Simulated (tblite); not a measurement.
## Geometry relaxation, with input and output: C₆H₁₂SSi₂ (part 1 of 2)

System: C₆H₁₂SSi₂.
Method: GFN2-xTB geometry optimisation, gas phase (tblite 0.8.0).

It belongs to a series of runs on one base structure; here: H on C replaced by SSiH3.

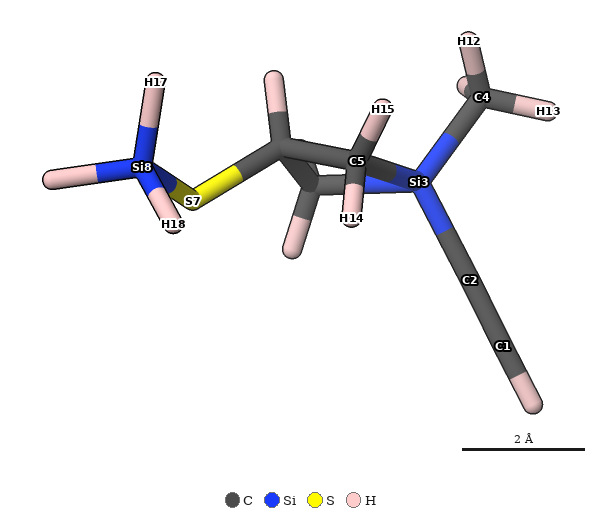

*The starting structure (stick view, seen at a tilt; atoms are numbered from 1 in the order of the input).*

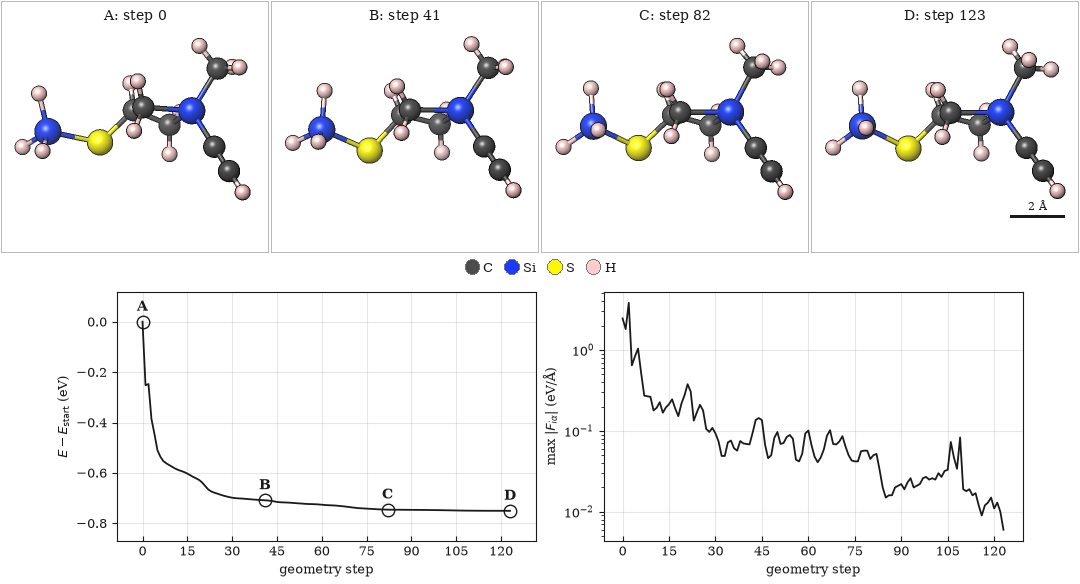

*Frames of the relaxation (ball-and-stick view, seen at a tilt) above the curves, on which the letters mark them (steps are counted from 0).*

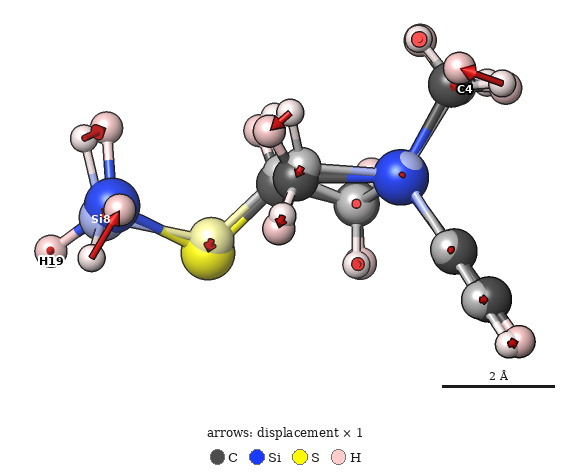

*Start (faint) and end (solid) with the displacements as red arrows, at true length (ball-and-stick view, seen at a tilt). The two geometries are laid on each other by the best rigid fit.*

After 123 geometry steps the energy has fallen by 0.751 eV. Largest force component: 2.5 eV/Å at the start, 0.006 eV/Å at the end. The largest move after the best rigid fit is that of H18, 1.04 Å. By element the largest moves are H 1.04 Å, Si 0.29 Å, S 0.28 Å, C 0.24 Å. Distances before and after: Si3–C5 1.851 → 1.918 Å, Si3–C9 1.856 → 1.916 Å, C6–S7 1.789 → 1.836 Å, C4–H11 1.130 → 1.085 Å. Among the angles that change: C6–S7–Si8 116.9° → 100.8°, Si3–C5–H15 109.3° → 120.6°, S7–C6–H16 116.0° → 106.3°. (Atoms are counted from 1 in the order of the input.)

The input and output of the run follow.

## Input file
```
{"job": {"kind": "relax", "xc": "GFN2-xTB", "basis": "xTB"}, "charge": 0, "multiplicity": 1}
C     -3.010800    -2.508100    -0.202800
C     -2.406800    -1.462600    -0.149100
Si    -1.484300     0.098700    -0.039100
C     -2.482800     1.614200    -0.423300
C      0.239700     0.024500    -0.707800
C      0.832400     0.494200     0.581600
S      2.191600    -0.484900     1.210800
Si     3.983100    -0.456900     0.098900
C     -0.384400     0.227800     1.449900
H     -3.562900    -3.422700    -0.249900
H     -2.859500     2.090600     0.530100
H     -1.855900     2.335300    -0.957000
H     -3.410400     1.380300    -0.982300
H      0.518800    -1.032100    -0.933400
H      0.324100     0.702300    -1.578700
H      0.994900     1.595300     0.556900
H      4.232600     0.767400    -0.663900
H      3.997400    -1.645300    -0.789200
H      5.105700    -0.618200     1.065800
H     -0.329600    -0.739700     1.967200
H     -0.642000     1.056800     2.156000
```

The first line tells a small driver script what to run in tblite; the rest is the geometry in Å.

Launched with:
```bash
OMP_NUM_THREADS=1 python <driver script> task.json out
```

## Output
```
step      E/eV     max force
  0    -695.48328    2.576
  1    -695.73532    2.135
  2    -695.73044    4.410
  3    -695.87004    0.751
  4    -695.92900    0.992
  5    -695.99362    1.227
  6    -696.01951    0.621
  7    -696.03691    0.287
  8    -696.04561    0.293
  9    -696.05272    0.292
 10    -696.05973    0.297
 11    -696.06653    0.267
 12    -696.07180    0.268
 13    -696.07592    0.182
 14    -696.08029    0.199
 15    -696.08597    0.244
 16    -696.09284    0.274
 17    -696.09952    0.224
 18    -696.10534    0.205
 19    -696.11191    0.238
 20    -696.12194    0.359
 21    -696.13587    0.428
 22    -696.14908    0.349
 23    -696.15711    0.189
 24    -696.16174    0.173
 25    -696.16544    0.218
 26    -696.16955    0.186
 27    -696.17330    0.115
 28    -696.17654    0.127
 29    -696.17946    0.130
 30    -696.18191    0.108
 31    -696.18349    0.091
 32    -696.18437    0.062
 33    -696.18507    0.064
 34    -696.18594    0.080
 35    -696.18699    0.088
 36    -696.18803    0.067
 37    -696.18895    0.065
 38    -696.18983    0.079
 39    -696.19071    0.077
 40    -696.19148    0.074
 41    -696.19217    0.076
 42    -696.19299    0.106
 43    -696.19434    0.149
 44    -696.19638    0.155
 45    -696.19855    0.139
 46    -696.19988    0.068
 47    -696.20043    0.047
 48    -696.20082    0.050
 49    -696.20145    0.083
 50    -696.20230    0.098
 51    -696.20325    0.071
 52    -696.20409    0.094
 53    -696.20494    0.107
 54    -696.20586    0.091
 55    -696.20662    0.084
 56    -696.20708    0.053
 57    -696.20742    0.048
 58    -696.20781    0.058
 59    -696.20865    0.111
 60    -696.20964    0.134
 61    -696.21074    0.113
 62    -696.21151    0.064
 63    -696.21205    0.048
 64    -696.21258    0.055
 65    -696.21338    0.092
 66    -696.21453    0.114
 67    -696.21576    0.137
 68    -696.21719    0.100
 69    -696.21850    0.089
 70    -696.22032    0.096
 71    -696.22147    0.099
 72    -696.22309    0.076
 73    -696.22378    0.065
 74    -696.22445    0.060
 75    -696.22507    0.053
 76    -696.22594    0.054
 77    -696.22650    0.062
 78    -696.22728    0.069
 79    -696.22795    0.065
 80    -696.22853    0.047
 81    -696.22893    0.052
 82    -696.22925    0.056
 83    -696.22945    0.038
 84    -696.22954    0.021
 85    -696.22961    0.016
 86    -696.22967    0.016
 87    -696.22975    0.019
 88    -696.22985    0.024
 89    -696.22996    0.023
 90    -696.23006    0.024
 91    -696.23014    0.022
 92    -696.23024    0.025
 93    -696.23034    0.028
 94    -696.23045    0.023
 95    -696.23058    0.024
 96    -696.23072    0.027
 97    -696.23089    0.027
 98    -696.23106    0.030
 99    -696.23123    0.031
100    -696.23140    0.031
101    -696.23159    0.031
102    -696.23181    0.032
103    -696.23207    0.033
104    -696.23231    0.038
105    -696.23254    0.038
106    -696.23272    0.086
107    -696.23293    0.048
108    -696.23311    0.047
109    -696.23319    0.092
110    -696.23333    0.026
111    -696.23339    0.021
112    -696.23352    0.022
113    -696.23361    0.018
114    -696.23367    0.018
115    -696.23372    0.013
116    -696.23377    0.010
117    -696.23380    0.013
118    -696.23382    0.014
119    -696.23384    0.017
120    -696.23388    0.014
121    -696.23392    0.017
122    -696.23395    0.013
123    -696.23396    0.007
```

## Trajectory as extended XYZ (Å, eV, eV/Å), 23 of the 124 frames kept, from step=0 to step=123
```
21
Properties=species:S:1:pos:R:3:forces:R:3 step=0 energy=-695.48328
C    -3.0108   -2.5081   -0.2028   -0.0620   0.0270  -0.0050
C    -2.4068   -1.4626   -0.1491   -0.8440  -1.3030  -0.0930
Si   -1.4843    0.0987   -0.0391   -1.1250  -0.3700   0.0580
C    -2.4828    1.6142   -0.4233   -1.3650   1.0770   0.5550
C     0.2397    0.0245   -0.7078    0.4230  -0.6390  -2.4590
C     0.8324    0.4942    0.5816   -0.4020   1.0890   0.1410
S     2.1916   -0.4849    1.2108    0.4770  -0.2670   0.8420
Si    3.9831   -0.4569    0.0989    1.0060  -0.2560  -0.4090
C    -0.3844    0.2278    1.4499   -0.5480   0.6130   2.0870
H    -3.5629   -3.4227   -0.2499    0.3480   0.5070   0.0210
H    -2.8595    2.0906    0.5301    0.5400  -0.3550  -0.9870
H    -1.8559    2.3353   -0.9570   -0.5040  -0.0320   0.0700
H    -3.4104    1.3803   -0.9823    0.7830   0.2260   0.0680
H     0.5188   -1.0321   -0.9334    0.1280   0.9830  -0.1970
H     0.3241    0.7023   -1.5787    0.8360  -0.6380   0.2190
H     0.9949    1.5953    0.5569    0.5270  -0.6910   0.0670
H     4.2326    0.7674   -0.6639   -0.2520  -0.0780   0.0780
H     3.9974   -1.6453   -0.7892   -0.0870   0.3730   0.1600
H     5.1057   -0.6182    1.0658   -0.5590   0.0720  -0.2340
H    -0.3296   -0.7397    1.9672    0.1960   0.5360   0.1580
H    -0.6420    1.0568    2.1560    0.4820  -0.8750  -0.1410
21
Properties=species:S:1:pos:R:3:forces:R:3 step=6 energy=-696.01951
C    -3.0458   -2.5478   -0.2057   -0.3410  -0.5180  -0.0300
C    -2.4557   -1.5071   -0.1542    0.0510   0.2710   0.0180
Si   -1.5421    0.0827   -0.0267    0.1280  -0.1070  -0.0800
C    -2.5228    1.6419   -0.4120   -0.1810   0.1630   0.0160
C     0.2153    0.0243   -0.7686    0.3800  -0.0650  -0.0990
C     0.7875    0.4900    0.5789    0.2930   0.0190   0.0690
S     2.2384   -0.4694    1.2712   -0.1450   0.1400  -0.0770
Si    4.0221   -0.4652    0.0760   -0.2520   0.0560   0.0830
C    -0.4234    0.2494    1.4942    0.2020   0.0640   0.2080
H    -3.5745   -3.4579   -0.2532    0.0450   0.0210  -0.0100
H    -2.8494    2.1158    0.5114   -0.0980  -0.0070  -0.1310
H    -1.9188    2.3569   -0.9573    0.0250   0.0900  -0.0410
H    -3.3911    1.4091   -1.0157   -0.0950   0.0680   0.0160
H     0.5643   -0.9840   -0.9951   -0.0980   0.0700  -0.0360
H     0.4583    0.6617   -1.6250    0.0800  -0.0900   0.2420
H     1.0774    1.5449    0.5612    0.0540  -0.1760  -0.0090
H     4.1940    0.7726   -0.6646   -0.1170   0.0760  -0.0510
H     3.9861   -1.6258   -0.7998   -0.0370  -0.0220  -0.1320
H     5.0703   -0.6149    1.0683    0.0280  -0.0100   0.0780
H    -0.2979   -0.6924    2.0241   -0.0160   0.0500   0.0640
H    -0.6009    1.0321    2.2332    0.0950  -0.0960  -0.0950
21
Properties=species:S:1:pos:R:3:forces:R:3 step=11 energy=-696.06653
C    -3.0688   -2.5655   -0.2081   -0.0250  -0.0330  -0.0080
C    -2.4863   -1.5147   -0.1538    0.1120   0.1930   0.0100
Si   -1.5269    0.0758   -0.0368   -0.0810   0.0170   0.0360
C    -2.5359    1.6513   -0.4222    0.0480  -0.1120   0.0030
C     0.2563    0.0153   -0.7595   -0.1210  -0.0340  -0.0420
C     0.8213    0.4775    0.5888   -0.0260  -0.0260   0.0180
S     2.2352   -0.4605    1.2910    0.1720  -0.1530   0.1350
Si    3.9958   -0.4588    0.0782   -0.0180   0.0260  -0.0360
C    -0.3955    0.2499    1.4997   -0.1330  -0.0120  -0.0350
H    -3.5827   -3.4853   -0.2576    0.0350   0.0860   0.0000
H    -2.8783    2.1253    0.4926   -0.0020  -0.0280   0.0150
H    -1.9326    2.3762   -0.9617   -0.0280  -0.0130  -0.0070
H    -3.4130    1.4295   -1.0197    0.0200  -0.0300  -0.0430
H     0.5663   -0.9941   -1.0154    0.0720  -0.0460   0.0580
H     0.5121    0.6593   -1.5982    0.0730   0.0280   0.0320
H     1.1125    1.5272    0.5583    0.0380  -0.0030   0.0030
H     4.1518    0.7827   -0.6701   -0.1130   0.0040   0.0220
H     3.9711   -1.6092   -0.8225   -0.0580   0.0610  -0.0320
H     5.0504   -0.6136    1.0716   -0.0450   0.0100  -0.0290
H    -0.2908   -0.6824    2.0516    0.0380  -0.0040  -0.0360
H    -0.5710    1.0312    2.2347    0.0440   0.0710  -0.0640
21
Properties=species:S:1:pos:R:3:forces:R:3 step=17 energy=-696.09952
C    -3.0673   -2.5369   -0.2118    0.1190   0.1890   0.0100
C    -2.4884   -1.4830   -0.1516   -0.0390  -0.1600  -0.0150
Si   -1.5158    0.0862   -0.0382    0.1430   0.0860  -0.0410
C    -2.5466    1.6377   -0.4349    0.0310   0.0300  -0.0370
C     0.2797   -0.0094   -0.7443    0.1060  -0.0060   0.0640
C     0.8466    0.4340    0.6103   -0.0090   0.0330   0.0130
S     2.2557   -0.5061    1.3519   -0.1770  -0.0050  -0.0940
Si    3.9560   -0.4458    0.0704    0.0670  -0.0370  -0.0250
C    -0.3894    0.2532    1.4977    0.0780   0.0160   0.0230
H    -3.5718   -3.4569   -0.2626   -0.0620  -0.0440  -0.0090
H    -2.9017    2.1034    0.4798   -0.0170  -0.0260  -0.0010
H    -1.9532    2.3755   -0.9670    0.0140   0.0140   0.0020
H    -3.4148    1.4152   -1.0466    0.0380  -0.0860   0.0070
H     0.5940   -1.0174   -0.9967   -0.0210  -0.0700  -0.0480
H     0.5820    0.6554   -1.5501   -0.0270  -0.0660  -0.0990
H     1.1609    1.4753    0.5658    0.0780   0.0470   0.0500
H     4.0398    0.8113   -0.6656   -0.0760   0.0000   0.0730
H     3.9193   -1.5643   -0.8725   -0.0420   0.0640   0.0210
H     5.0213   -0.6063    1.0535    0.0000   0.0220  -0.1280
H    -0.2823   -0.6728    2.0555   -0.1390   0.0110   0.1190
H    -0.5331    1.0688    2.1978   -0.0620  -0.0100   0.1150
21
Properties=species:S:1:pos:R:3:forces:R:3 step=22 energy=-696.14908
C    -3.0407   -2.4690   -0.2175   -0.1650  -0.3070  -0.0250
C    -2.4441   -1.4295   -0.1532    0.1740   0.1380  -0.0050
Si   -1.4436    0.1258   -0.0536   -0.1410  -0.1940   0.0700
C    -2.5431    1.6197   -0.4638    0.0830  -0.0560   0.0110
C     0.3548   -0.0521   -0.7140   -0.1140   0.0470  -0.0790
C     0.8895    0.3877    0.6555    0.0860   0.0490   0.0260
S     2.2261   -0.6114    1.3905    0.2270  -0.2170   0.0130
Si    3.8842   -0.4298    0.0529   -0.2060   0.0740   0.0260
C    -0.3712    0.2798    1.5216   -0.0870   0.0450  -0.0130
H    -3.5680   -3.3817   -0.2728    0.0270   0.1100   0.0090
H    -2.9371    2.0434    0.4580   -0.0250   0.0090  -0.1480
H    -1.9773    2.3865   -0.9803   -0.0520   0.1060  -0.0120
H    -3.3784    1.3261   -1.0935    0.0680   0.0490   0.0570
H     0.6315   -1.0750   -0.9731   -0.0360   0.0930   0.1130
H     0.6759    0.5940   -1.5303    0.0580  -0.0380   0.0260
H     1.2753    1.4064    0.6124   -0.0760   0.0650   0.0130
H     3.8103    0.8683   -0.6115    0.0200   0.0110   0.0820
H     3.8066   -1.4733   -0.9587    0.0150  -0.0750  -0.0560
H     5.0055   -0.5833    0.9579    0.1140   0.0100  -0.0500
H    -0.3522   -0.6362    2.1155    0.0080   0.1530  -0.0470
H    -0.5129    1.1207    2.1985    0.0220  -0.0730  -0.0110
21
Properties=species:S:1:pos:R:3:forces:R:3 step=28 energy=-696.17654
C    -3.0365   -2.4591   -0.2233   -0.0280  -0.0510  -0.0040
C    -2.4101   -1.4356   -0.1589    0.0360   0.0070   0.0060
Si   -1.4240    0.1258   -0.0484   -0.0380   0.0390  -0.0230
C    -2.5236    1.6109   -0.4838   -0.0590   0.0210  -0.0090
C     0.3768   -0.0540   -0.6908   -0.0140  -0.0330  -0.0320
C     0.9151    0.3664    0.6836   -0.0530   0.0610   0.0240
S     2.2221   -0.6986    1.4052    0.0090   0.0280  -0.0650
Si    3.8359   -0.4240    0.0391    0.0120   0.0060  -0.0250
C    -0.3618    0.3026    1.5270   -0.0960  -0.0370   0.0740
H    -3.5845   -3.3549   -0.2781   -0.0250  -0.0250  -0.0050
H    -2.9619    2.0227    0.4191    0.0000   0.0290   0.0470
H    -1.9973    2.4132   -0.9892    0.0590  -0.0310  -0.0150
H    -3.3449    1.2933   -1.1149    0.0000   0.0010  -0.0970
H     0.6342   -1.0827   -0.9254   -0.0070  -0.0920   0.0230
H     0.7341    0.5604   -1.5143    0.0130   0.0580   0.0310
H     1.3115    1.3799    0.6461    0.0850   0.0380   0.0460
H     3.7065    0.9045   -0.5561    0.0140  -0.0370   0.0610
H     3.7591   -1.4400   -1.0068    0.0100   0.0150  -0.0080
H     5.0178   -0.5648    0.8738    0.0150   0.0060  -0.0620
H    -0.3777   -0.5939    2.1385    0.0440  -0.0910   0.0550
H    -0.4998    1.1446    2.1982    0.0250   0.0870  -0.0220
21
Properties=species:S:1:pos:R:3:forces:R:3 step=34 energy=-696.18594
C    -3.0384   -2.4630   -0.2261    0.0360   0.0590   0.0050
C    -2.3962   -1.4483   -0.1601   -0.0490  -0.0370   0.0050
Si   -1.4283    0.1251   -0.0446    0.0390   0.0520   0.0220
C    -2.5269    1.6111   -0.4944    0.0110  -0.0140  -0.0190
C     0.3775   -0.0559   -0.6789    0.0110   0.0150   0.0440
C     0.9127    0.3671    0.6968    0.0060  -0.0350   0.0130
S     2.2185   -0.7213    1.3956   -0.0420   0.0090   0.0290
Si    3.8236   -0.4257    0.0283    0.0720  -0.0070  -0.0350
C    -0.3681    0.3048    1.5388    0.0390  -0.0050  -0.0040
H    -3.5961   -3.3522   -0.2815   -0.0200  -0.0470  -0.0090
H    -2.9740    2.0249    0.4050   -0.0190  -0.0030  -0.0310
H    -1.9882    2.4108   -0.9935    0.0430  -0.0430   0.0160
H    -3.3326    1.2928   -1.1472    0.0030   0.0210  -0.0140
H     0.6284   -1.0925   -0.8972   -0.0030   0.0200  -0.0140
H     0.7537    0.5583   -1.4943   -0.0350  -0.0080  -0.0180
H     1.3332    1.3739    0.6723   -0.0290  -0.0250   0.0010
H     3.6792    0.9166   -0.5223    0.0050   0.0130  -0.0100
H     3.7483   -1.4277   -1.0310   -0.0030   0.0310  -0.0130
H     5.0324   -0.5584    0.8255   -0.0160  -0.0170  -0.0200
H    -0.3738   -0.5888    2.1589   -0.0110   0.0270   0.0290
H    -0.4939    1.1652    2.1904   -0.0390  -0.0060   0.0220
21
Properties=species:S:1:pos:R:3:forces:R:3 step=39 energy=-696.19071
C    -3.0385   -2.4631   -0.2269   -0.0400  -0.0540   0.0000
C    -2.3971   -1.4489   -0.1552   -0.0020   0.0280   0.0220
Si   -1.4285    0.1252   -0.0303   -0.0310  -0.0700   0.0060
C    -2.5252    1.6030   -0.5066    0.0260   0.0170   0.0040
C     0.3762   -0.0550   -0.6637   -0.0100  -0.0090  -0.0220
C     0.9151    0.3610    0.7118   -0.0100   0.0100   0.0020
S     2.2218   -0.7342    1.3935    0.0580  -0.0070  -0.0080
Si    3.8256   -0.4243    0.0143   -0.0680   0.0140   0.0270
C    -0.3671    0.3058    1.5529   -0.0230   0.0110   0.0290
H    -3.5993   -3.3527   -0.2872    0.0260   0.0210  -0.0060
H    -2.9910    2.0255    0.3785    0.0010   0.0040  -0.0070
H    -1.9558    2.3889   -0.9905    0.0150   0.0440  -0.0090
H    -3.3213    1.3033   -1.1798    0.0490  -0.0410  -0.0150
H     0.6229   -1.0914   -0.8867    0.0050   0.0020   0.0010
H     0.7479    0.5548   -1.4848   -0.0140   0.0210   0.0150
H     1.3384    1.3659    0.6922   -0.0110   0.0050  -0.0120
H     3.6673    0.9287   -0.5056    0.0150   0.0110  -0.0240
H     3.7401   -1.4077   -1.0602   -0.0100   0.0190  -0.0200
H     5.0445   -0.5659    0.7904    0.0030  -0.0250   0.0170
H    -0.3775   -0.5744    2.1908   -0.0050  -0.0220  -0.0040
H    -0.5073    1.1725    2.1938    0.0260   0.0200   0.0060
21
Properties=species:S:1:pos:R:3:forces:R:3 step=45 energy=-696.19855
C    -3.0538   -2.4786   -0.2235    0.0400   0.0510   0.0110
C    -2.4278   -1.4568   -0.1253   -0.0040  -0.0400   0.0150
Si   -1.4427    0.1032    0.0043    0.0240   0.1360   0.0110
C    -2.4934    1.6007   -0.5242   -0.0050  -0.0200  -0.0110
C     0.3577   -0.0587   -0.6429    0.0060  -0.0090   0.0290
C     0.9051    0.3549    0.7308    0.0150  -0.0140   0.0100
S     2.2359   -0.7339    1.3936   -0.0890   0.0400  -0.0070
Si    3.8174   -0.4107   -0.0013    0.0700   0.0210  -0.0560
C    -0.3726    0.3047    1.5834    0.0110  -0.0160  -0.0400
H    -3.5980   -3.3733   -0.3040   -0.0500  -0.0620  -0.0070
H    -3.0090    2.0336    0.3287    0.0320  -0.0210  -0.0190
H    -1.8937    2.3817   -0.9843   -0.0200  -0.0390   0.0340
H    -3.2523    1.2937   -1.2377    0.0490   0.0190  -0.0080
H     0.6205   -1.0861   -0.8827    0.0160  -0.0260  -0.0080
H     0.7102    0.5723   -1.4562   -0.0130  -0.0040  -0.0040
H     1.3252    1.3609    0.7063   -0.0020   0.0040  -0.0010
H     3.6841    0.9523   -0.5101    0.0060  -0.0240   0.0430
H     3.7233   -1.3572   -1.1110   -0.0410   0.0160   0.0250
H     5.0450   -0.6047    0.7576   -0.0750   0.0090  -0.0180
H    -0.3835   -0.5677    2.2332    0.0240   0.0260  -0.0090
H    -0.5065    1.1870    2.2061    0.0070  -0.0470   0.0100
```

Cost: the GFN2-xTB geometry optimisation behind this (21 atoms in its input) took 5.4 s of wall time on one thread of Intel Xeon at 2.5 GHz, with a peak memory of 0.18 GiB. The host was shared, so the time is rough.
